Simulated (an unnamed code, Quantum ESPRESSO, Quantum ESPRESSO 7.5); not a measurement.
## Charging Ag(111), 4 layers, one monolayer of Li on fcc sites

How does the Fermi level of Ag(111), 4 layers, one monolayer of Li on fcc sites move as charge is added against a counter-electrode?

Main program and level: Quantum ESPRESSO 7.5; plane-wave DFT, PBE, GBRV ultrasoft pseudopotentials (geometry by the unnamed code with PAW datasets; geometry under PBE).

### Step 1. Starting point

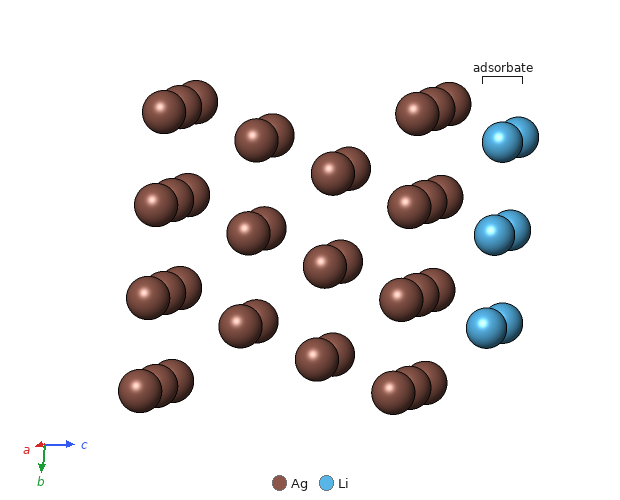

The starting structure, seen from the side, with the c axis across the page (silver brown, lithium blue). 2×3×1 cells are drawn. Some periodic images of atoms are drawn too.

The cell holds 5 atoms: 4 Ag and 1 Li. Its edges and angles: a = 2.892 Å, b = 2.892 Å, c = 25.084 Å, α = 90.0°, β = 90.0°, γ = 60.0°. It derives from Ag. Vacuum lies along c.

### Step 2. Relaxation with the unnamed code

A relaxation in the unnamed code fixes the structure of this slab for the runs on it.

input.yaml

```yaml
crystal:
  lattice:
    - [2.8920667351, 0.0, 0.0]
    - [1.4460333675, 2.504603262, 0.0]
    - [0.0, 0.0, 25.084087803]
  atoms:
    - { symbol: Ag, position: [0.0, 0.0, 0.3109541021] }
    - { symbol: Ag, position: [0.3333333333, 0.3333333333, 0.4050919723] }
    - { symbol: Ag, position: [0.6666666667, 0.6666666667, 0.4992298425] }
    - { symbol: Ag, position: [0.0, 0.0, 0.5933677126] }
    - { symbol: Li, position: [0.3333333333, 0.3333333333, 0.6794714656] }
kpoints:
  mp_grid: { grid: [12, 12, 1] }
hamiltonian:
  xc: pbe
scf:
  occupations: { method: fermi_dirac, width: 0.1 }
  convergence: { dr2_threshold: 1.0e-08 }
efield:
  axis: 3
  dipole_correction: true
  ramp_position: 0.97
  ramp_width: 0.04
relax:
  f_tol: 0.01
  constraints: [{ sites: [0, 1] }]
output:
  write_potential: true
  write_density: true
  volumetric_format: npy
```

The run is started by

```
dft run input.yaml --threads 4 --pin off --max-ram 8192MiB --backend cpu --events-out ev --progress --plain --runs-dir out
```

Numbers of over 12 decimals in the logs are rounded to 6 here.

The program printed:

```text
Engine: dft, aarch64-unknown-linux-gnu
Pseudopotentials: kind: paw
Pseudopotential: Ag, paw, valence charge 19, recommended cutoff 420 eV (normal), Ag.paw
Pseudopotential: Li, paw, valence charge 3, recommended cutoff 420 eV (normal), Li.paw
Functional definition: PBE
  parameter kappa = 0.804
  parameter beta = 0.066725
  exchange = pbe_x(kappa = kappa, mu = beta*pi^2/3)
  correlation = pbe_c(beta = beta)
Crystal: 5 atoms, lattice volume = 181.696 Å³
Basis set: ecut = 420 eV, 3551 PW (Γ), exchange–correlation on 40×40×360 points (8 copies of the dense FFT grid, shifted against one another)
Bands: 48, of which v1, the nominal top of the filled ones, is band 40 counted from 1 (39 counted from 0)
Symmetry: 6 space group operations
Space group: P3m1 (ITA 156), of the structure as read, at distance tolerance 5.7e-5 Å
k-points: 19 of 144 (time reversal used)
Non-local potential: Ag, projectors of the file, l = 0: 3, l = 1: 2, l = 2: 2, l = 3: 1
Non-local potential: Li, projectors of the file, l = 0: 3, l = 1: 2, l = 2: 1
PAW form: soft (Blöchl's): semilocal exchange-correlation on the pseudo side does not see the compensation charge
PAW one-centre angular grid: Ag, 590 points (default); XC on 64 Gauss nodes
PAW one-centre angular grid: Li, 110 points (default); XC on 64 Gauss nodes
Initial density: superposition of atomic densities (neutral atoms: chi_scale 0, normalization atom), corrected by the library's trained network
Initial wavefunctions: pseudopotential atomic-orbital guess
Functional: x = pbe(κ = 0.804, μ = 0.219515), c = pbe(β = 0.066725)
SCF iter   1: F=—  HF=-30566.440822 eV  |F-HF|=—  |Δ(HF+E_count)|=         —  Δρ=1.59e-3  dr2=2.28e-1  ethr=1.77e-3  p=0.041 e·Å  D=4.06e-2 V/Å  ΔV_dip=-1.02 eV  dr2_dipole=1.40e-1  V_vac-E_F(+/−)=3.41/4.42 eV  ⟨swp⟩=9.1  Hψ=3899  notcnv=0  defer=13
efield: sawtooth ramp at fractional position 0.9700 (set: `efield.ramp_position`, or a place that a band, a saddle search or an elastic batch's reference lends), width 0.0400; the density the first Hamiltonian is built on has a dipole p = 0.041 e·Å; the dipole correction subtracts the counter field D = 4.06e-2 V/Å, which shifts the + side's vacuum level by -1.02 eV against the − side's; the planar-averaged density in the ramp window peaks in size at 4.8e-5 e/Å³
preconditioner: auto → LDOS  [metal: Δε(μ)=0.106 eV  Ē_g=8.632 eV  σ=0.100 eV  W_gap=0.25  n_scr=18 (ndim 8)  ℏωp=18.5 eV  f_vac=0.514  D(μ)=2.01/eV (n_scr^D=10)  β→1.0]
SCF iter   2: F=—  HF=-30566.438136 eV  |F-HF|=—  |Δ(HF+E_count)|=   2.69e-3  Δρ=8.14e-4  dr2=3.29e-3  ethr=2.89e-4  p=0.038 e·Å  D=3.74e-2 V/Å  ΔV_dip=-0.94 eV  dr2_dipole=1.19e-3  V_vac-E_F(+/−)=3.53/4.47 eV  ⟨swp⟩=1.7  Hψ=1181  notcnv=0  defer=21
SCF iter   3: F=—  HF=-30566.438387 eV  |F-HF|=—  |Δ(HF+E_count)|=   2.51e-4  Δρ=7.86e-4  dr2=2.21e-3  ethr=4.17e-6  p=0.036 e·Å  D=3.58e-2 V/Å  ΔV_dip=-0.90 eV  dr2_dipole=1.75e-4  V_vac-E_F(+/−)=3.56/4.46 eV  ⟨swp⟩=2.3  Hψ=1694  notcnv=0  defer=21
SCF iter   4: F=—  HF=-30566.438025 eV  |F-HF|=—  |Δ(HF+E_count)|=   3.62e-4  Δρ=2.23e-4  dr2=1.17e-4  ethr=2.79e-6  p=0.036 e·Å  D=3.56e-2 V/Å  ΔV_dip=-0.89 eV  dr2_dipole=1.42e-5  V_vac-E_F(+/−)=3.57/4.46 eV  ⟨swp⟩=2.0  Hψ=1348  notcnv=0  defer=21
SCF iter   5: F=—  HF=-30566.437998 eV  |F-HF|=—  |Δ(HF+E_count)|=   2.67e-5  Δρ=5.15e-5  dr2=1.27e-5  ethr=1.48e-7  p=0.035 e·Å  D=3.52e-2 V/Å  ΔV_dip=-0.88 eV  dr2_dipole=1.02e-7  V_vac-E_F(+/−)=3.58/4.46 eV  ⟨swp⟩=3.0  Hψ=1803  notcnv=0  defer=21
SCF iter   6: F=—  HF=-30566.437996 eV  |F-HF|=—  |Δ(HF+E_count)|=   2.31e-6  Δρ=2.97e-5  dr2=3.49e-6  ethr=1.61e-8  p=0.035 e·Å  D=3.48e-2 V/Å  ΔV_dip=-0.87 eV  dr2_dipole=6.48e-9  V_vac-E_F(+/−)=3.59/4.46 eV  ⟨swp⟩=2.1  Hψ=1319  notcnv=0  defer=21
SCF iter   7: F=—  HF=-30566.438058 eV  |F-HF|=—  |Δ(HF+E_count)|=   6.19e-5  Δρ=1.78e-5  dr2=1.07e-6  ethr=4.42e-9  p=0.035 e·Å  D=3.46e-2 V/Å  ΔV_dip=-0.87 eV  dr2_dipole=2.80e-11  V_vac-E_F(+/−)=3.59/4.46 eV  ⟨swp⟩=2.1  Hψ=1331  notcnv=0  defer=21
SCF iter   8: F=—  HF=-30566.438058 eV  |F-HF|=—  |Δ(HF+E_count)|=   4.27e-9  Δρ=6.89e-6  dr2=2.01e-7  ethr=1.36e-9  p=0.035 e·Å  D=3.45e-2 V/Å  ΔV_dip=-0.87 eV  dr2_dipole=5.30e-9  V_vac-E_F(+/−)=3.59/4.46 eV  ⟨swp⟩=2.0  Hψ=1307  notcnv=0  defer=21
SCF iter   9: F=-30566.438058 eV  HF=-30566.438058 eV  |F-HF|=4.15e-9  |Δ(HF+E_count)|=   6.92e-9  Δρ=1.69e-6  dr2=7.68e-9  ethr=1.27e-11  p=0.035 e·Å  D=3.45e-2 V/Å  ΔV_dip=-0.87 eV  dr2_dipole=3.86e-10  V_vac-E_F(+/−)=3.59/4.46 eV  ⟨swp⟩=7.7  Hψ=6331  notcnv=0
SCF 1 converged in 9 iterations: F = -30566.438058 eV  dr2 = 7.68e-9
  greatest PAW one-centre occupation: 1.000 electrons in one spin orbital (limit 2), on the Ag atom at site 3 (counted from 0), in its partial waves of l = 0
relax step   1: F+E_penalty+E_count = -30566.43805800 eV  Δ(F+E_penalty+E_count) = +0.000e0 eV  max|allowed force component| = 2.679e-1 eV/Å  Δτ_max = 0.0000 Å  (9 SCF iters, accepted)
Initial density: handed on by an earlier stage of this run
Initial wavefunctions: those handed on with the density
iter 1 solved again at ethr=1.37e-4 eV; its pass at ethr=3.10e-3 eV (dr2=1.08e-1 eV) is discarded
SCF iter   1: F=—  HF=-30566.466978 eV  |F-HF|=—  |Δ(HF+E_count)|=         —  Δρ=5.00e-3  dr2=1.15e-1  ethr=1.37e-4  p=0.035 e·Å  D=3.45e-2 V/Å  ΔV_dip=-0.87 eV  dr2_dipole=2.41e-2  V_vac-E_F(+/−)=3.62/4.48 eV  ⟨swp⟩=1.1  Hψ=3302  notcnv=0  defer=30
efield: sawtooth ramp at fractional position 0.9700 (set: `efield.ramp_position`, or a place that a band, a saddle search or an elastic batch's reference lends), width 0.0400; the density the first Hamiltonian is built on has a dipole p = 0.035 e·Å; the dipole correction subtracts the counter field D = 3.45e-2 V/Å, which shifts the + side's vacuum level by -0.87 eV against the − side's; the planar-averaged density in the ramp window peaks in size at 2.3e-6 e/Å³
preconditioner: auto → LDOS  [metal: Δε(μ)=0.103 eV  Ē_g=8.563 eV  σ=0.100 eV  W_gap=0.25  n_scr=18 (ndim 8)  ℏωp=18.5 eV  f_vac=0.509  D(μ)=2.21/eV (n_scr^D=10)  β→1.0]
SCF iter   2: F=—  HF=-30566.457400 eV  |F-HF|=—  |Δ(HF+E_count)|=   9.58e-3  Δρ=3.81e-3  dr2=9.66e-2  ethr=1.37e-4  p=0.033 e·Å  D=3.29e-2 V/Å  ΔV_dip=-0.83 eV  dr2_dipole=2.45e-2  V_vac-E_F(+/−)=3.65/4.48 eV  ⟨swp⟩=2.0  Hψ=1686  notcnv=0  defer=30
SCF iter   3: F=—  HF=-30566.446469 eV  |F-HF|=—  |Δ(HF+E_count)|=   1.09e-2  Δρ=6.97e-4  dr2=4.62e-3  ethr=1.22e-4  p=0.034 e·Å  D=3.35e-2 V/Å  ΔV_dip=-0.84 eV  dr2_dipole=1.94e-3  V_vac-E_F(+/−)=3.63/4.47 eV  ⟨swp⟩=2.0  Hψ=1370  notcnv=0  defer=30
[...]
SCF iter   5: F=—  HF=-30566.448895 eV  |F-HF|=—  |Δ(HF+E_count)|=   5.41e-6  Δρ=7.58e-5  dr2=1.75e-5  ethr=1.34e-7  p=0.036 e·Å  D=3.59e-2 V/Å  ΔV_dip=-0.90 eV  dr2_dipole=2.18e-8  V_vac-E_F(+/−)=3.57/4.47 eV  ⟨swp⟩=2.0  Hψ=1304  notcnv=0  defer=26
SCF iter   6: F=—  HF=-30566.448875 eV  |F-HF|=—  |Δ(HF+E_count)|=   2.03e-5  Δρ=1.55e-5  dr2=3.38e-6  ethr=2.21e-8  p=0.036 e·Å  D=3.57e-2 V/Å  ΔV_dip=-0.89 eV  dr2_dipole=1.53e-7  V_vac-E_F(+/−)=3.57/4.47 eV  ⟨swp⟩=2.0  Hψ=1283  notcnv=0  defer=26
SCF iter   7: F=—  HF=-30566.448934 eV  |F-HF|=—  |Δ(HF+E_count)|=   5.89e-5  Δρ=1.64e-5  dr2=7.52e-7  ethr=4.28e-9  p=0.036 e·Å  D=3.55e-2 V/Å  ΔV_dip=-0.89 eV  dr2_dipole=7.69e-8  V_vac-E_F(+/−)=3.57/4.47 eV  ⟨swp⟩=2.2  Hψ=1309  notcnv=0  defer=26
SCF iter   8: F=—  HF=-30566.448934 eV  |F-HF|=—  |Δ(HF+E_count)|=   7.76e-9  Δρ=5.57e-6  dr2=1.41e-7  ethr=9.51e-10  p=0.036 e·Å  D=3.54e-2 V/Å  ΔV_dip=-0.89 eV  dr2_dipole=6.21e-8  V_vac-E_F(+/−)=3.58/4.47 eV  ⟨swp⟩=2.1  Hψ=1445  notcnv=0  defer=26
SCF iter   9: F=—  HF=-30566.448934 eV  |F-HF|=—  |Δ(HF+E_count)|=   1.24e-8  Δρ=2.50e-6  dr2=1.74e-8  ethr=1.79e-10  p=0.036 e·Å  D=3.54e-2 V/Å  ΔV_dip=-0.89 eV  dr2_dipole=9.12e-10  V_vac-E_F(+/−)=3.58/4.47 eV  ⟨swp⟩=2.0  Hψ=1316  notcnv=0  defer=26
SCF iter  10: F=-30566.448934 eV  HF=-30566.448934 eV  |F-HF|=3.35e-10  |Δ(HF+E_count)|=   1.87e-9  Δρ=8.09e-7  dr2=1.76e-9  ethr=1.27e-11  p=0.036 e·Å  D=3.54e-2 V/Å  ΔV_dip=-0.89 eV  dr2_dipole=4.72e-10  V_vac-E_F(+/−)=3.58/4.47 eV  ⟨swp⟩=8.4  Hψ=5353  notcnv=0
SCF 3 converged in 10 iterations: F = -30566.448934 eV  dr2 = 1.76e-9
relax step   3: F+E_penalty+E_count = -30566.44893397 eV  Δ(F+E_penalty+E_count) = -2.759e-3 eV  max|allowed force component| = 1.345e-2 eV/Å  Δτ_max = 0.0661 Å  (10 SCF iters, accepted)
SCF iter   1: F=—  HF=-30566.448974 eV  |F-HF|=—  |Δ(HF+E_count)|=         —  Δρ=1.70e-4  dr2=1.76e-4  ethr=3.37e-6  p=0.036 e·Å  D=3.54e-2 V/Å  ΔV_dip=-0.89 eV  dr2_dipole=2.07e-5  V_vac-E_F(+/−)=3.58/4.47 eV  ⟨swp⟩=2.2  Hψ=1744  notcnv=0  defer=32
efield: sawtooth ramp at fractional position 0.9700 (set: `efield.ramp_position`, or a place that a band, a saddle search or an elastic batch's reference lends), width 0.0400; the density the first Hamiltonian is built on has a dipole p = 0.036 e·Å; the dipole correction subtracts the counter field D = 3.54e-2 V/Å, which shifts the + side's vacuum level by -0.89 eV against the − side's; the planar-averaged density in the ramp window peaks in size at 2.4e-6 e/Å³
preconditioner: auto → LDOS  [metal: Δε(μ)=0.064 eV  Ē_g=8.628 eV  σ=0.100 eV  W_gap=0.16  n_scr=18 (ndim 8)  ℏωp=18.5 eV  f_vac=0.510  D(μ)=2.06/eV (n_scr^D=10)  β→1.0]
SCF iter   2: F=—  HF=-30566.448920 eV  |F-HF|=—  |Δ(HF+E_count)|=   5.42e-5  Δρ=1.49e-4  dr2=1.62e-4  ethr=2.22e-7  p=0.035 e·Å  D=3.52e-2 V/Å  ΔV_dip=-0.88 eV  dr2_dipole=3.13e-5  V_vac-E_F(+/−)=3.58/4.47 eV  ⟨swp⟩=2.0  Hψ=1679  notcnv=0  defer=32
SCF iter   3: F=—  HF=-30566.448902 eV  |F-HF|=—  |Δ(HF+E_count)|=   1.87e-5  Δρ=4.95e-5  dr2=7.98e-6  ethr=2.05e-7  p=0.035 e·Å  D=3.53e-2 V/Å  ΔV_dip=-0.88 eV  dr2_dipole=1.62e-6  V_vac-E_F(+/−)=3.58/4.47 eV  ⟨swp⟩=2.1  Hψ=1268  notcnv=0  defer=32
SCF iter   4: F=—  HF=-30566.448967 eV  |F-HF|=—  |Δ(HF+E_count)|=   6.51e-5  Δρ=4.36e-5  dr2=4.10e-6  ethr=1.01e-8  p=0.035 e·Å  D=3.53e-2 V/Å  ΔV_dip=-0.88 eV  dr2_dipole=9.48e-10  V_vac-E_F(+/−)=3.58/4.47 eV  ⟨swp⟩=2.8  Hψ=1671  notcnv=0  defer=32
SCF iter   5: F=—  HF=-30566.448966 eV  |F-HF|=—  |Δ(HF+E_count)|=   8.30e-7  Δρ=9.09e-6  dr2=2.86e-7  ethr=5.18e-9  p=0.035 e·Å  D=3.53e-2 V/Å  ΔV_dip=-0.88 eV  dr2_dipole=4.70e-10  V_vac-E_F(+/−)=3.58/4.47 eV  ⟨swp⟩=2.0  Hψ=1269  notcnv=0  defer=32
SCF iter   6: F=—  HF=-30566.448966 eV  |F-HF|=—  |Δ(HF+E_count)|=   4.00e-8  Δρ=3.49e-6  dr2=3.51e-8  ethr=3.62e-10  p=0.035 e·Å  D=3.53e-2 V/Å  ΔV_dip=-0.89 eV  dr2_dipole=1.54e-12  V_vac-E_F(+/−)=3.58/4.47 eV  ⟨swp⟩=2.0  Hψ=1304  notcnv=0  defer=32
SCF iter   7: F=-30566.448966 eV  HF=-30566.448966 eV  |F-HF|=2.08e-9  |Δ(HF+E_count)|=   1.54e-9  Δρ=8.78e-7  dr2=4.76e-9  ethr=1.27e-11  p=0.035 e·Å  D=3.53e-2 V/Å  ΔV_dip=-0.89 eV  dr2_dipole=2.60e-10  V_vac-E_F(+/−)=3.58/4.47 eV  ⟨swp⟩=8.4  Hψ=5544  notcnv=0
SCF 4 converged in 7 iterations: F = -30566.448966 eV  dr2 = 4.76e-9
relax step   4: F+E_penalty+E_count = -30566.44896572 eV  Δ(F+E_penalty+E_count) = -3.174e-5 eV  max|allowed force component| = 6.340e-3 eV/Å  Δτ_max = 0.0061 Å  (7 SCF iters, accepted)
NSCF: frozen V_eff on 19 k-points
the band table was solved once a step of the walk had ended and its energy, with any forces and stress, was formed, with the checks that follow a solve (4335 applications of the Hamiltonian). They found nothing against the state; the energy, forces and stress were not computed again (output.eigenvalues in the input reference)
WARN: The output density's exchange-correlation potential varies sharply where the density is thin. Do not read a vacuum level from v_tot or v_xc, or from such a field of the output density. On a cell that repeats whose density bears no net charge and no dipole along the vacuum's axis use v_es (v_loc + v_h of the components); under efield.dipole_correction with no amplitude use v_es + v_field, which holds any externa [...]
SCF converged after 7 iterations
Free energy (F): -30566.448966 eV
Harris-Foulkes:  -30566.448966 eV  (|F-HF|=2.08e-9)
Internal energy: -30566.382363 eV  (E = F + TS)
E sigma→0 (E₀):  -30566.415664 eV
Entropy (-TS):   -0.066603 eV (-13.321 meV/atom)
Fermi energy:    4.594152 eV
Dipole field:    D = 0.035322 V/Å  (p = 0.035467 e·Å, saw-weighted, corrected)
Work function:   Φ+ = 3.5795 eV   Φ− = 4.4656 eV
Levels:          The Fermi level and band energies are counted from a zero that moves with the ramp; work functions are not
--- Per-component energies (eV) ---
  E_band       = -1981.921339
  E_kinetic    = 2131.006132
  E_local      = -128203.478714  (includes V_loc(G=0)·N_el)
  E_nonlocal   = 286.482076
  E_hartree    = 63206.622124
  E_xc         = -749.438325
  E_vxc        = -952.344488  (∫ρ·V_xc dr)
  E_paw        = -15628.998990  (= ΣΔE_a)
  E_vpaw       = -1658.759385  (= ΣTr[D̂ρ^β])
  E_aug_tail   = 0.001317  (compensation charges beyond the density's cutoff)
  E_efield     = 0.000626  (sawtooth field / dipole correction)
  E_vefield    = 1.936156  (∫n·V_field dr)
  E_ewald      = 48391.421391
  E_smearing   = -0.066603  (= −TS)
  E_closure    = 0.000000  (closes the sum)
  Σ components = -30566.448966   (vs F -30566.448966, Δ=0.00e0)
--- Forces (eV/Å), atoms counted from 1 ---
  atom   1  Ag    -0.00000000     0.00000000    -0.14810816
  atom   2  Ag     0.00000000     0.00000000     0.14565754
  atom   3  Ag     0.00000000     0.00000000     0.00634039
  atom   4  Ag     0.00000000     0.00000000    -0.00358747
  atom   5  Li    -0.00000000    -0.00000000    -0.00029333
  max |Σ_I F_I| component: 8.96e-6 eV/Å
--- Band table (eV; the first three rows and the last of 19) ---
  k-point 0: bands = [... 36 lower, 1.2411, 1.2411, 1.5414, 1.5414, 2.3610, 3.9469, 4.6892, 7.7999, ... 4 higher]
  k-point 1: bands = [... 36 lower, 1.1278, 1.2429, 1.5182, 1.5469, 2.7377, 4.1586, 5.0482, 7.9542, ... 4 higher]
  k-point 2: bands = [... 36 lower, 1.0635, 1.2407, 1.5595, 1.9405, 3.4066, 4.7077, 5.9664, 8.4123, ... 4 higher]
  k-point 18: bands = [... 36 lower, 1.5044, 6.9058, 7.1643, 8.0368, 8.0567, 8.2614, 8.8046, 9.4034, ... 4 higher]
--- Relaxed structure (4 steps of the walk, 4 accepted, 0 SCFs on fresh bases) ---
  F+E_penalty+E_count = -30566.44896572 eV   max|allowed force component| = 6.340e-3 eV/Å
  atoms:
    - { symbol: Ag, position: [-1.4802973661453342e-17, -1.480297366145334e-17, 0.310954] }
    - { symbol: Ag, position: [0.333333, 0.333333, 0.4050919723] }
    - { symbol: Ag, position: [0.666667, 0.666667, 0.500733] }
    - { symbol: Ag, position: [-1.1060320901919459e-17, -1.6479751245022707e-17, 0.597892] }
    - { symbol: Li, position: [0.333333, 0.333333, 0.682478] }
```

Wall time 15 s (4 threads of Arm Neoverse V1, shared host); peak memory 0.53 GiB.

Relaxation path:

```
step  energy less that of the first step (eV)  largest force component (eV/Å)
   1                                   0.0000                          0.2679
   2                                  -0.0081                          0.1192
   3                                  -0.0109                          0.0135
   4                                  -0.0109                          0.0063
```

Forces are held to the 6 operations that the run works with; a distortion that breaks them can't arise in this run.

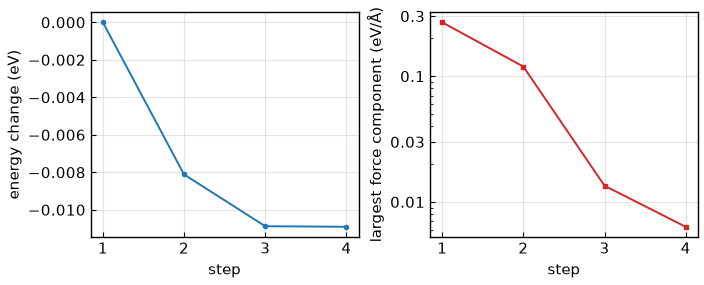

Energy and largest force along the relaxation.

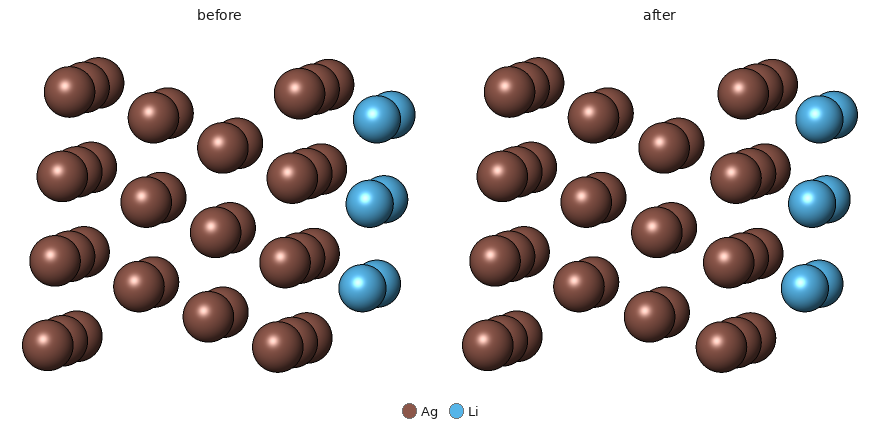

Before and after, at one scale.

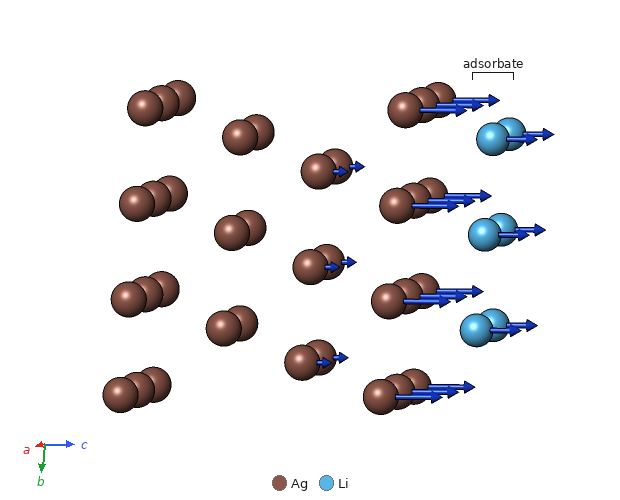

Displacements in the relaxation, exaggerated; the longest in the cell stands for 0.11 Å. 2×3×1 cells are drawn. Some periodic images of atoms are drawn too.

The atoms that moved most (Å):

```
atom     dx     dy     dz  length
 Ag4  0.000  0.000  0.113   0.113
 Li5  0.000  0.000  0.075   0.075
 Ag3  0.000  0.000  0.038   0.038
```

Final coordinates:

```cif
data_structure
_symmetry_space_group_name_H-M 'P 1'
_symmetry_Int_Tables_number 1
_cell_length_a 2.8921
_cell_length_b 2.8921
_cell_length_c 25.0841
_cell_angle_alpha 90.000
_cell_angle_beta 90.000
_cell_angle_gamma 60.000
_cell_volume 181.70
loop_
_atom_site_label
_atom_site_type_symbol
_atom_site_fract_x
_atom_site_fract_y
_atom_site_fract_z
_atom_site_occupancy
Ag1 Ag 0.00000 0.00000 0.31095 1
Ag2 Ag 0.33333 0.33333 0.40509 1
Ag3 Ag 0.66667 0.66667 0.50073 1
Ag4 Ag 0.00000 0.00000 0.59789 1
Li5 Li 0.33333 0.33333 0.68248 1
```

The relaxation lowers the energy by 2 meV an atom. Held were the atoms numbered 1 and 2; the forces quoted are those on the free ones.

Read from the output:

```
free energy                     : -30566.4490 eV
energy at zero smearing         : -30566.4157 eV
smearing term TS                : 0.06660 eV
Fermi energy                    : 4.594 eV
symmetry operations             : 6
work function of the upper face : 3.580 eV
work function of the lower face : 4.466 eV
dipole along the normal         : 0.03547 e·Å
```

(Part 1 of 7 ends here.)

[Logs are printed without paths, hosts, clocks, repeated set-up lines and the standing remarks that a program may print on its own settings, such as how far it seeks lower states.]

[Hosts, paths, dates, database ids (printed as entryN), source tags and the programs' standing remarks are cut or masked in the printed files.]

[Maps of the electrostatic potential energy from the unnamed code leave out the sawtooth potential of an applied field or a dipole correction, so their vacuum need not be flat; planar profiles and work functions include it.]
